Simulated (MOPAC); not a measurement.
# MNDO run of BBr2F (dibromofluoroborane)

Aim: the vertical ionisation energy of BBr2F (dibromofluoroborane) at MNDO, from 2 runs. 

The calculation is run with MOPAC 23.2.5.

## (1) The structure to begin with

BBr2F has 4 atoms, charge 0, and is taken as a singlet. SMILES: `FB(Br)Br`. The shape was relaxed beforehand at MNDO.

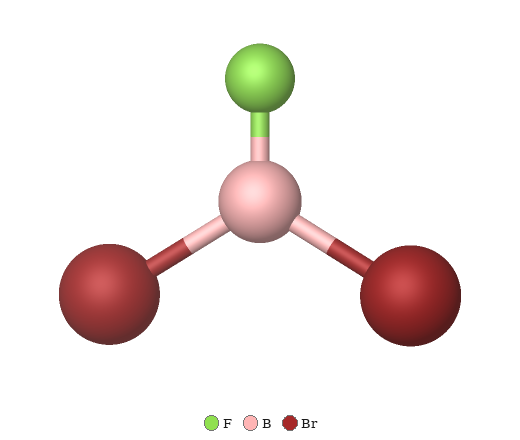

Viewed from a chosen angle; fluorine green, boron pink, bromine red.

## (2) The harmonic vibrations at MNDO

File calc.mop:

```
mndo thermo(200,600,200) charge=0 force aux(precision=6) threads=1
BBr2F charge 0

F      1.343671 1     0.475303 1     0.372851 1
B      0.163186 1     0.055071 1     0.049633 1
Br    -0.504030 1    -1.598207 1     0.687443 1
Br    -0.968827 1     1.067373 1    -1.081301 1
```

Started as:

```console
mopac calc.mop
```

calc.out:

```text
MOPAC v23.2.5
MNDO CALCULATION RESULTS
[...]
           Empirical Formula: F B Br2  =     4 atoms
      MOLECULAR POINT GROUP   :   C2v
[...]
 DIPOLE           X         Y         Z       TOTAL
 POINT-CHG.     0.326    -0.000     0.000     0.326
 HYBRID        -0.403    -0.000     0.000     0.403
 SUM           -0.077    -0.000     0.000     0.077
          GRADIENT NORM =   0.09498
[...]
          ZERO POINT ENERGY       5.867 KCAL/MOL
[...]
 FREQUENCY           159.80         B 2 -- Br4         +38.6% (219.5%)     22.5%
[...]
 FREQUENCY           330.34         F 1 -- B 2         +70.0% ( 81.2%)      0.0%
[...]
 FREQUENCY           486.89         B 2 -- Br3         +43.5% (140.7%)     67.1%
[...]
 FREQUENCY           501.55         F 1 -- B 2         +37.5% ( 98.1%)      0.0%
[...]
 FREQUENCY           922.97         B 2 -- Br4         +33.9% ( 96.3%)     79.1%
[...]
 FREQUENCY          1702.41         F 1 -- B 2         +52.1% ( 99.9%)    100.0%
[...]
   TEMP. (K)   PARTITION FUNCTION   H.O.F.    ENTHALPY  HEAT CAPACITY ENTROPY
                                   KCAL/MOL   CAL/MOLE    CAL/K/MOL  CAL/K/MOL
 298.00  VIB.     0.2864D+01                   951.9455     6.5357     5.2857
         ROT.     0.1709D+06                   888.2803     2.9808    26.9247
         INT.     0.4896D+06                  1840.2258     9.5165    32.2104
         TRA.     0.2524D+28                  1480.4672     4.9680    41.6230
         TOT.                     -108.062    3320.6930    14.4845    73.8334
 200.00  VIB.     0.1712D+01                   395.1977     4.6865     3.0447
         ROT.     0.9398D+05                   596.1613     2.9808    25.7360
[...]
           FORCE CONSTANT IN CARTESIAN COORDINATES (Millidynes/A)
    ATOM   CHEMICAL       X               Y               Z
   NUMBER   SYMBOL  FORCE CONSTANT  FORCE CONSTANT  FORCE CONSTANT
      1       F       12.004788        0.964597        0.264561
      2       B       12.667595        5.048343        1.420267
      3      Br        1.447568        2.827165        0.114586
      4      Br        1.447941        2.826792        0.114586
[...]
 * JOB ENDED NORMALLY *
[...]
```

Wall time 0.06 s (1 thread of Arm Neoverse N1, shared host).

## (3) The doublet cation: a single-point energy at MNDO

File run.mop:

```
MNDO DISP 1SCF DOUBLET CHARGE=1 AUX(PRECISION=6) THREADS=1
BBr2F charge 1

F      1.343671 1     0.475303 1     0.372851 1
B      0.163186 1     0.055071 1     0.049633 1
Br    -0.504030 1    -1.598207 1     0.687443 1
Br    -0.968827 1     1.067373 1    -1.081301 1
```

Started as:

```console
mopac run.mop
```

run.out:

```text
MOPAC v23.2.5
MNDO CALCULATION RESULTS
[...]
           Empirical Formula: F B Br2  =     4 atoms
      MOLECULAR POINT GROUP   :   C2v
[...]
     SCF FIELD WAS ACHIEVED
[...]
                              SUM =        163.15344 KCAL/MOL = FINAL HEAT OF FORMATION
          TOTAL ENERGY            =      -1236.30998 EV
          ELECTRONIC ENERGY       =      -2397.54587 EV
          CORE-CORE REPULSION     =       1161.23589 EV
          COSMO AREA              =        114.21 SQUARE ANGSTROMS
          COSMO VOLUME            =        101.23 CUBIC ANGSTROMS
          IONIZATION POTENTIAL    =         17.658987 EV
          ALPHA SOMO LUMO (EV)    =        -19.225 -8.706
          BETA  SOMO LUMO (EV)    =        -17.659-11.431
          NO. OF ALPHA ELECTRONS  =         12
          NO. OF BETA  ELECTRONS  =         11
          MOLECULAR WEIGHT        =        189.6164         POINT GROUP:  C2v
[...]
                             CARTESIAN COORDINATES
   1    F        1.343671000     0.475303000     0.372851000
   2    B        0.163186000     0.055071000     0.049633000
   3   Br       -0.504030000    -1.598207000     0.687443000
   4   Br       -0.968827000     1.067373000    -1.081301000
           Empirical Formula: F B Br2  =     4 atoms
      MOLECULAR POINT GROUP   :   C2v
[...]
              NET ATOMIC CHARGES AND DIPOLE CONTRIBUTIONS
  ATOM NO.   TYPE          CHARGE      No. of ELECS.   s-Pop       p-Pop
    1          F          -0.028106        7.0281     1.81952     5.20859
    2          B           0.195330        2.8047     1.16380     1.64087
    3         Br           0.416521        6.5835     1.98766     4.59582
    4         Br           0.416255        6.5837     1.98766     4.59609
 DIPOLE           X         Y         Z       TOTAL
 POINT-CHG.    -0.684    -0.245    -0.186     0.750
 HYBRID         0.411     0.146     0.113     0.451
 SUM           -0.272    -0.099    -0.073     0.299
[...]
                    (S**2)  =    0.836855
[...]
 * JOB ENDED NORMALLY *
[...]
```

Run time: 0.04 s. Hardware: 1 thread of Arm Neoverse N1, shared host.

## (4) What came out

At MNDO:

| quantity | value |
| --- | --- |
| run 2, MNDO: heat of formation | -108.1 kcal/mol |
| run 2, MNDO: lowest harmonic wavenumber | 160 cm⁻¹ |
| run 2, MNDO: highest harmonic wavenumber | 1702 cm⁻¹ |
| run 2, MNDO: zero-point energy | 24.5 kJ/mol |
| doublet cation: total energy | -45.43355 Eh |
| doublet cation: HOMO energy (α spin) | -19.23 eV |
| doublet cation: heat of formation | 163.2 kcal/mol |
| doublet cation: ⟨S²⟩ | 0.837 |
| vertical ionisation energy (to the doublet cation) | 11.761 eV |

What this shows: Removing an electron at fixed nuclei costs 11.76 eV (271 kcal/mol). All 6 modes are real, so the shape is a minimum at this level.
